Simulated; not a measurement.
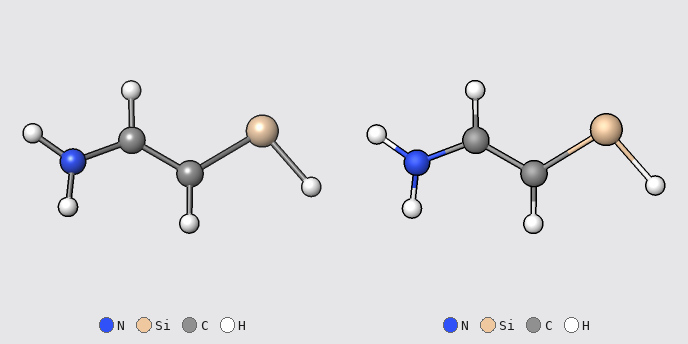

The same structure drawn twice, from different directions.

Question: What is the molecular formula?

Answer: C2H5NSi, 9 atoms: 2 carbon, 5 hydrogen, 1 nitrogen and 1 silicon.

Question: Which point group does it belong to?

Answer: Cs.

Question: How many sets of symmetry-equivalent atoms are there?

Answer: 9: 1 N, 1 Si, 1 C, 1 C, 1 H, 1 H, 1 H, 1 H, 1 H.

Question: How many bonds of each kind are drawn?

Answer: 2 N–H, 2 C–H, 1 C–Si, 1 Si–H, 1 C–N, 1 C–C. Sticks follow a distance rule.

More results for the same structure follow; atom numbers are the same in all pictures, views and colours differ. The computed structure is the end point of a PBE0-D4/def2-TZVP optimisation. No frequency run is at hand to confirm it as a minimum.

### Electronic properties

No frequency run is at hand to confirm it as a minimum. Level of theory: RKS PBE0-D4/def2-TZVPP.

Question: Give the LUMO energy (Kohn–Sham orbital) at this level.

Answer: −1.72 eV.

Question: What is the HOMO energy (Kohn–Sham orbital)?

Answer: −5.69 eV.

Question: What is the dispersion correction?

Answer: −14.2 kJ/mol.

### Charges

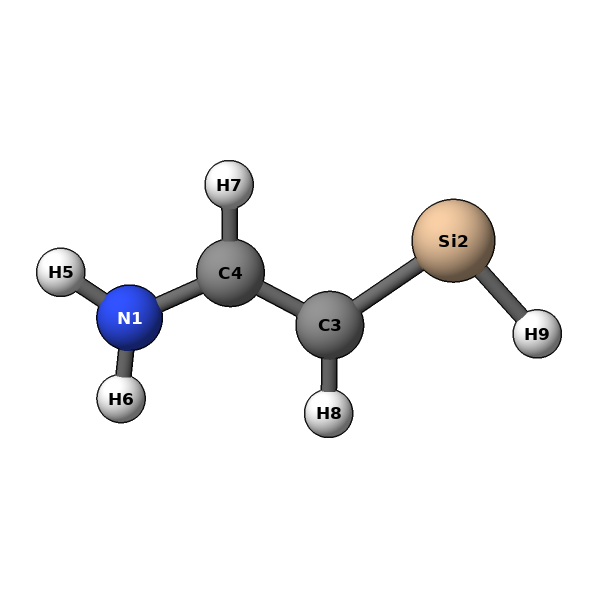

The questions are on Mulliken charges. No frequency run is at hand to confirm it as a minimum. Level of theory: RKS PBE0-D4/def2-TZVP.

List the Mulliken charges.

```csv
atom,value (e)
N1,−0.40
Si2,−0.02
C3,−0.34
C4,0.08
H5,0.26
H6,0.25
H7,0.13
H8,0.10
H9,−0.07
```

### Dipole moment

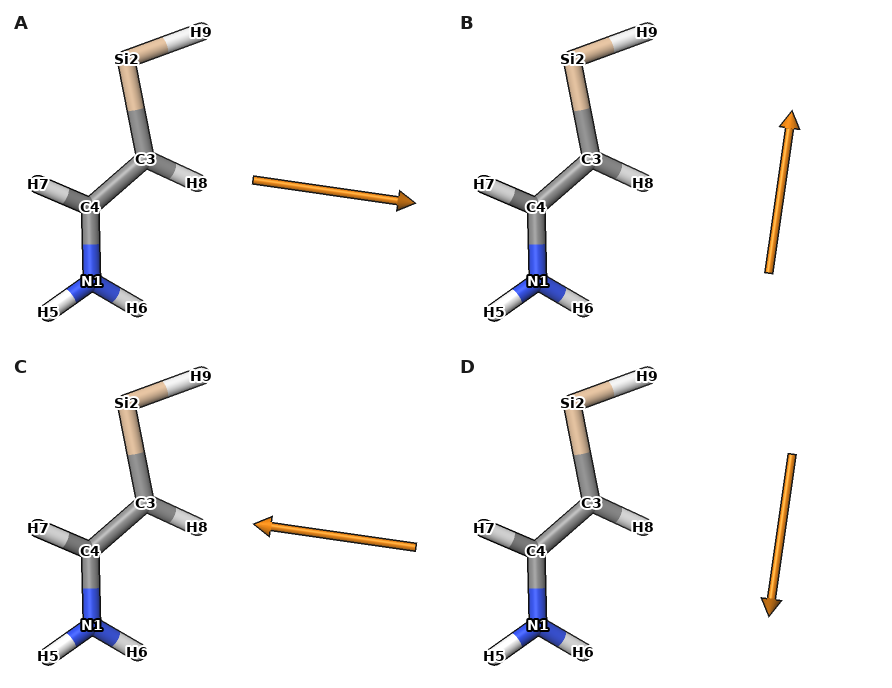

The same molecule four times, each with an arrow. No frequency run is at hand to confirm it as a minimum. Properties computed with RKS PBE0-D4/def2-TZVP.

Question: Which arrow points along the dipole moment, from the negative to the positive end?

Answer: D. The dipole moment is 5.21 D; it points from the side of H9 to the side of H5 (the outermost atoms at the two ends).

Mulliken values depend strongly on the basis set and can even reverse the polarity of a bond.

Wall-clock times with 9 atoms in the input: PBE0-D4/def2-TZVPP, 3.5 s; PBE0-D4/def2-TZVP, 24 s. They ran on 2 threads of Arm Neoverse V1. Launch command: `dft run in.yaml --threads 2 --pin off --events-out ev --progress --plain --max-ram 4352MiB`. The times give a sense of scale, and aren't a controlled comparison. The hosts were shared with other jobs. The program was a development build.
